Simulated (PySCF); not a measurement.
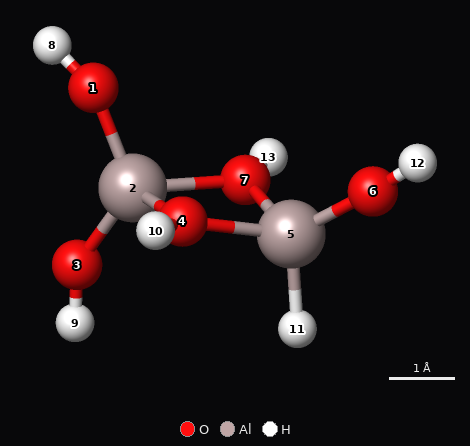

Fig. 1: The structure as given in the input (ball-and-stick view, seen at a tilt; atoms are numbered from 1 in the order of the input). Sticks mark near contacts. Bond lengths as drawn: Al–H 1.52 Å, Al–O 1.63 to 1.84 Å and H–O 0.92 to 0.99 Å.

**Geometry relaxation of Al2H6O5**

System: Al2H6O5.
Method: PBE0-D3(BJ)/def2-SVP geometry optimisation, gas phase (PySCF 2.14.0).

The program's output
```
step   0  E = -863.86061072  max force = 0.024656
step   1  E = -863.87371972  max force = 0.008255
step   2  E = -863.87494929  max force = 0.006055
step   3  E = -863.87739523  max force = 0.010014
step   4  E = -863.87836845  max force = 0.008766
step   5  E = -863.87890967  max force = 0.003390
step   6  E = -863.87962063  max force = 0.006505
step   7  E = -863.88042607  max force = 0.012004
step   8  E = -863.88088556  max force = 0.012847
step   9  E = -863.88165635  max force = 0.005548
step  10  E = -863.88198847  max force = 0.001681
step  11  E = -863.88208871  max force = 0.001681
step  12  E = -863.88210617  max force = 0.000963
step  13  E = -863.88212113  max force = 0.001067
step  14  E = -863.88213115  max force = 0.001450
step  15  E = -863.88215135  max force = 0.002110
step  16  E = -863.88217356  max force = 0.002045
step  17  E = -863.88219707  max force = 0.001133
step  18  E = -863.88221162  max force = 0.000922
step  19  E = -863.88222071  max force = 0.000707
step  20  E = -863.88222530  max force = 0.000585
step  21  E = -863.88222704  max force = 0.000334
optimisation converged
```

Trajectory as extended XYZ (Å, eV, eV/Å), 8 of the 22 frames kept, from step=0 to step=21
```
13
Properties=species:S:1:pos:R:3:forces:R:3 step=0 energy=-23506.84455
O     1.8208   -0.8655    1.4418   -1.1806   0.3713  -0.9777
Al    0.7185    0.2974    0.9387    0.9229  -0.6827   0.0542
O     0.6082    1.7760    1.6719    0.3191   0.5683   0.6644
O    -0.8773   -0.4969    0.6519   -1.0868  -1.0463   1.1119
Al   -0.9907   -0.1179   -1.1246   -0.0941   0.8200   0.1566
O    -1.3703   -1.2880   -2.1921   -0.1591  -0.9848  -0.7205
O     0.7536    0.3822   -0.8986   -0.9062  -0.5146   0.9564
H     2.5059   -1.1824    1.9705    1.2679  -0.3833   1.0819
H     0.1810    2.6162    1.7049   -0.2417   0.2860  -0.0973
H    -1.4662   -0.9530    1.2978    0.8535   0.6900  -1.0032
H    -1.7727    1.1869   -1.1946   -0.6478   0.8253  -0.2108
H    -1.5408   -2.0023   -2.7778   -0.0085  -0.3130  -0.1895
H     1.4401    0.6300   -1.4824    0.9614   0.3639  -0.8263
13
Properties=species:S:1:pos:R:3:forces:R:3 step=3 energy=-23507.30128
O     1.8577   -1.0014    1.4227   -0.0252  -0.2562  -0.1662
Al    0.7683    0.2110    0.9518   -0.0368  -0.0955  -0.1820
O     0.8123    1.6593    1.8395    0.0473   0.1601   0.1584
O    -0.9317   -0.4359    0.6150   -0.4489  -0.2662   0.5149
Al   -1.1016   -0.0053   -1.1833    0.0705   0.0471   0.0292
O    -1.3493   -1.2986   -2.2078   -0.1205  -0.1007  -0.1831
O     0.6803    0.4377   -0.8884   -0.1128   0.0208   0.2166
H     2.5164   -0.9835    2.1117    0.0248   0.1210   0.0941
H     0.2762    2.4410    1.7195   -0.0315   0.0077  -0.0341
H    -1.5447   -0.8852    1.2225    0.4839   0.3727  -0.4875
H    -2.0111    1.2642   -1.4262    0.0210   0.0197   0.0435
H    -1.3326   -2.1220   -2.6730    0.0797  -0.0660   0.0465
H     1.3700    0.7013   -1.4969    0.0485   0.0356  -0.0501
13
Properties=species:S:1:pos:R:3:forces:R:3 step=6 energy=-23507.36183
O     1.8011   -1.1176    1.3293   -0.0246   0.1587   0.0627
Al    0.7462    0.1736    0.9323    0.0072   0.1310   0.1495
O     0.8695    1.5805    1.9113   -0.0200  -0.1379  -0.1005
O    -0.9866   -0.3641    0.5984    0.3255   0.2295  -0.3198
Al   -1.1188    0.0236   -1.2178    0.0889  -0.1702   0.0340
O    -1.2861   -1.3244   -2.2144   -0.1882   0.1340  -0.1399
O     0.6402    0.5208   -0.8728    0.0524   0.0476  -0.0898
H     2.4078   -0.9679    2.0594   -0.0205  -0.0945  -0.0693
H     0.3268    2.3567    1.7650    0.0323  -0.0036   0.0339
H    -1.6072   -0.7768    1.1865   -0.3345  -0.2338   0.3197
H    -2.0577    1.2564   -1.5108   -0.0071  -0.0069  -0.0188
H    -1.0517   -2.2024   -2.4885    0.1154  -0.0306   0.1086
H     1.3264    0.8241   -1.4706   -0.0269  -0.0232   0.0297
13
Properties=species:S:1:pos:R:3:forces:R:3 step=9 energy=-23507.41723
O     1.7002   -1.1422    1.2508    0.0041   0.0903   0.0590
Al    0.6903    0.2003    0.9212    0.0760   0.1095   0.2542
O     0.8531    1.5568    1.9563    0.0185  -0.1301  -0.0667
O    -1.0398   -0.3136    0.5636    0.1951   0.0906  -0.2853
Al   -1.1134    0.0056   -1.2733   -0.0134   0.0830   0.1445
O    -1.2154   -1.3847   -2.2523   -0.0153   0.0335  -0.0410
O     0.6098    0.5877   -0.8719    0.0496  -0.0106  -0.1904
H     2.3262   -1.0960    1.9768   -0.0360  -0.0338  -0.0570
H     0.3632    2.3750    1.8783   -0.0064  -0.0042  -0.0057
H    -1.6745   -0.7249    1.1421   -0.2305  -0.1743   0.2135
H    -2.0721    1.2148   -1.6043   -0.0352  -0.0628  -0.0982
H    -0.7201   -2.2027   -2.2259    0.0098   0.0398   0.0451
H     1.3025    0.9065   -1.4540   -0.0163  -0.0309   0.0280
13
Properties=species:S:1:pos:R:3:forces:R:3 step=12 energy=-23507.42947
O     1.6690   -1.1362    1.2501   -0.0067   0.0001  -0.0005
Al    0.6729    0.2150    0.9336    0.0086  -0.0413  -0.0361
O     0.8420    1.5526    1.9799   -0.0094   0.0219   0.0031
O    -1.0560   -0.3031    0.5477   -0.0495   0.0067   0.0433
Al   -1.1122    0.0161   -1.2855   -0.0013   0.0228   0.0074
O    -1.1693   -1.3898   -2.2516    0.0267  -0.0115  -0.0082
O     0.6061    0.6039   -0.8720   -0.0188   0.0206   0.0270
H     2.2998   -1.1314    1.9706    0.0042  -0.0023   0.0052
H     0.3624    2.3779    1.9135    0.0003   0.0000   0.0043
H    -1.6938   -0.7367    1.1188    0.0427   0.0076  -0.0402
H    -2.1011    1.1734   -1.6999    0.0005   0.0004   0.0017
H    -0.6187   -2.1666   -2.1493   -0.0074  -0.0112  -0.0012
H     1.3092    0.9074   -1.4485    0.0101  -0.0140  -0.0057
13
Properties=species:S:1:pos:R:3:forces:R:3 step=15 energy=-23507.43070
O     1.6266   -1.1453    1.2682    0.0073  -0.0008   0.0106
Al    0.6450    0.2150    0.9479   -0.0175   0.0237   0.0391
O     0.7900    1.5449    2.0099    0.0139  -0.0358  -0.0076
O    -1.0794   -0.2900    0.5217    0.0660   0.0853  -0.0492
Al   -1.0836    0.0327   -1.3116   -0.0004  -0.1085  -0.0528
O    -1.0830   -1.3836   -2.2695   -0.0023   0.0465   0.0165
O     0.6178    0.6292   -0.8499    0.0147   0.0512  -0.0164
H     2.2472   -1.1589    1.9977   -0.0104   0.0034  -0.0070
H     0.3124    2.3712    1.9445   -0.0042  -0.0022  -0.0048
H    -1.7161   -0.7558    1.0632   -0.0635  -0.0639   0.0559
H    -2.0770    1.1683   -1.7692    0.0081   0.0136   0.0107
H    -0.5324   -2.1556   -2.1343   -0.0069   0.0035   0.0008
H     1.3426    0.9107   -1.4112   -0.0050  -0.0160   0.0044
13
Properties=species:S:1:pos:R:3:forces:R:3 step=18 energy=-23507.43234
O     1.5560   -1.1627    1.3035   -0.0019  -0.0213  -0.0196
Al    0.5983    0.2117    0.9735   -0.0132   0.0474   0.0134
O     0.7167    1.5143    2.0694    0.0161  -0.0014   0.0175
O    -1.1125   -0.2687    0.4738   -0.0250  -0.0229   0.0012
Al   -1.0293    0.0532   -1.3596    0.0146  -0.0071   0.0093
O    -0.9705   -1.3617   -2.3142   -0.0136   0.0040  -0.0039
O     0.6427    0.6706   -0.8149   -0.0117  -0.0127  -0.0072
H     2.1519   -1.1941    2.0525    0.0009   0.0048   0.0067
H     0.2447    2.3440    2.0062   -0.0013   0.0013  -0.0030
H    -1.7494   -0.7888    0.9681    0.0238   0.0094  -0.0084
H    -2.0044    1.1882   -1.8557    0.0023  -0.0007  -0.0071
H    -0.4351   -2.1377   -2.1462    0.0005   0.0016  -0.0035
H     1.4009    0.9144   -1.3490    0.0086  -0.0024   0.0046
13
Properties=species:S:1:pos:R:3:forces:R:3 step=21 energy=-23507.43276
O     1.5370   -1.1752    1.3017    0.0003   0.0006   0.0007
Al    0.5909    0.2109    0.9809    0.0036  -0.0102  -0.0102
O     0.7207    1.5019    2.0896   -0.0048   0.0019  -0.0042
O    -1.1184   -0.2626    0.4670   -0.0069   0.0035   0.0036
Al   -1.0204    0.0639   -1.3654   -0.0017   0.0172   0.0073
O    -0.9728   -1.3447   -2.3288    0.0020  -0.0103   0.0015
O     0.6499    0.6727   -0.8069   -0.0009  -0.0034   0.0016
H     2.1282   -1.2111    2.0546   -0.0009  -0.0028   0.0001
H     0.2555    2.3361    2.0302    0.0031  -0.0004   0.0025
H    -1.7516   -0.7937    0.9539    0.0051   0.0012  -0.0041
H    -1.9816    1.2085   -1.8670    0.0001   0.0011   0.0018
H    -0.4451   -2.1278   -2.1696    0.0002   0.0010  -0.0014
H     1.4178    0.9037   -1.3330    0.0006   0.0006   0.0008
```

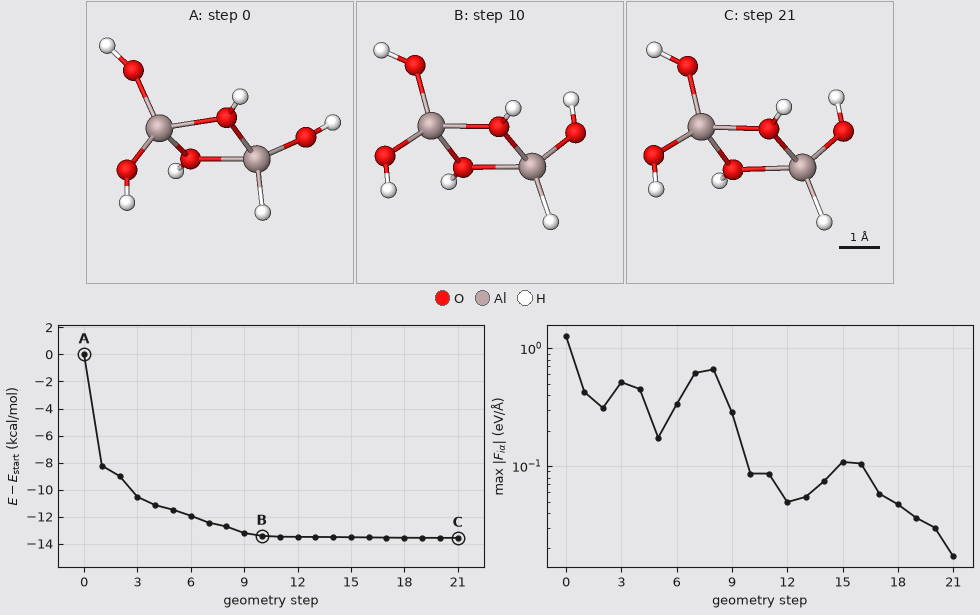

Fig. 2: Frames of the relaxation (ball-and-stick view, seen at a tilt) above the curves, on which the letters mark them (steps are counted from 0).

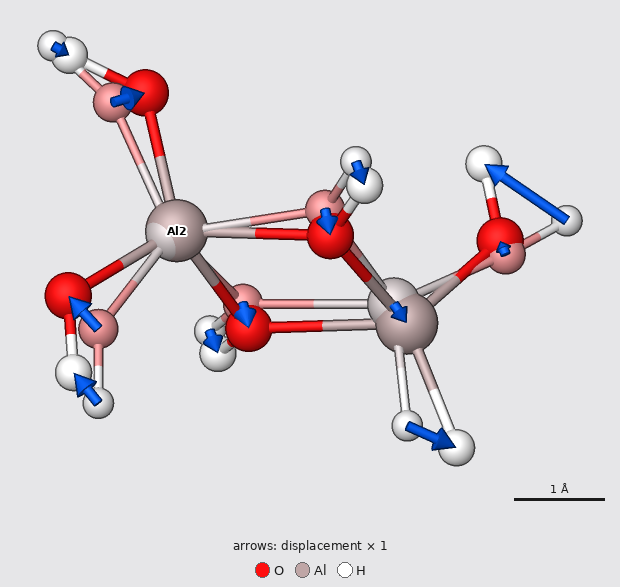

Fig. 3: Start (faint) and end (solid) with the displacements as blue arrows, at true length (ball-and-stick view, seen at a tilt). The two geometries are laid on each other by the best rigid fit. The atom that moves furthest after the best rigid fit is H12 (1.13 Å). By element the largest moves are H 1.13 Å, O 0.50 Å, Al 0.26 Å. Among the contacts that change: Al5–O6 1.629 → 1.707 Å, Al5–H11 1.523 → 1.577 Å, Al2–O3 1.654 → 1.707 Å, O4–Al5 1.820 → 1.864 Å. Among the angles that change: Al5–O6–H12 175.8° → 126.6°, Al2–O1–H8 153.9° → 121.3°, Al2–O3–H9 147.4° → 125.6°. After 21 geometry steps the energy has fallen by 13.6 kcal/mol. The largest force component goes from 1.3 to 0.017 eV/Å. (Atoms are counted from 1 in the order of the input.)

This output came from the following input.

The input
```
{"job": {"xc": "PBE0", "basis": "def2-SVP", "d3": "d3bj", "grid": 2, "kind": "geom", "shake": 0.01}, "charge": 0, "multiplicity": 1}
O      1.820765    -0.865534     1.441830
Al     0.718503     0.297394     0.938735
O      0.608199     1.775955     1.671924
O     -0.877272    -0.496912     0.651873
Al    -0.990722    -0.117937    -1.124646
O     -1.370281    -1.287960    -2.192047
O      0.753596     0.382203    -0.898650
H      2.505915    -1.182362     1.970530
H      0.180997     2.616237     1.704862
H     -1.466146    -0.953042     1.297834
H     -1.772666     1.186881    -1.194574
H     -1.540817    -2.002270    -2.777848
H      1.440138     0.629976    -1.482420
```

The first line tells a small driver script what to run in PySCF; the rest is the geometry in Å.

Launch command:
```bash
OMP_NUM_THREADS=1 python <driver script> task.json out
```

Results in brief

```json
{"quantity": "outcome", "value": "converged"}
{"quantity": "total energy", "value": "−863.882227 hartree"}
{"quantity": "dipole moment", "value": "1.38 D"}
{"quantity": "point group", "value": "Cs"}
{"quantity": "hardware", "value": "1 CPU thread, shared host"}
{"quantity": "wall time", "value": "2 min"}
{"quantity": "peak memory", "value": "0.78 GiB"}
```

Hardware: one thread of AMD EPYC 9R45. The machine was shared with other jobs.
